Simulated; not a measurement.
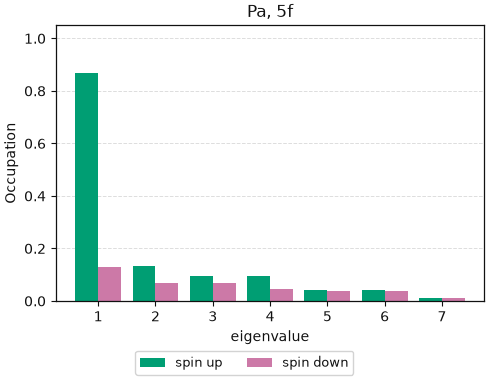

Eigenvalues of the local occupation matrix of the f shell (Löwdin-orthogonalised atomic projectors).

System: PaCuO2, space group R-3m, 4 atoms in the cell, NaFeO2 type.

```yaml
crystal:
  lattice:
    - [1.81575, 1.04833, 7.80923]
    - [-1.81575, 1.04833, 7.80923]
    - [0.00000, -2.09665, 7.80923]
  atoms:
    - { symbol: Cu, position: [0.50000, 0.50000, 0.50000] }
    - { symbol: Pa, position: [0.00000, 0.00000, 0.00000] }
    - { symbol: O, position: [0.29328, 0.29328, 0.29328] }
    - { symbol: O, position: [0.70672, 0.70672, 0.70672] }
```

DFT PBE+U, scalar-relativistic, plane waves, PAW, Ueff = 3 eV on Pa f, spin-polarised, 6×6×6 k mesh, Gaussian smearing of 0.05 eV.

How many states of the shell are filled, counting eigenvalues over 0.6?

Answer. Counting eigenvalues over 0.6 as filled, Pa has 1 filled f state (f¹), 1 up and 0 down; the eigenvalues sum to 1.7. The small eigenvalues come from mixing with neighbours' orbitals.

The structure was built from a prototype or by substitution, so it need not be a known phase. The shell occupations typed at the start changed during the run. The k mesh is coarse for this system. Spin-orbit coupling is left out, which matters for Pa. Open shells can settle in several states, and this one need not be the lowest.

Time and hardware: the PBE+U single point behind this (4 atoms in its input) took 68 s on 2 threads (processor not recorded). The program was a development build.
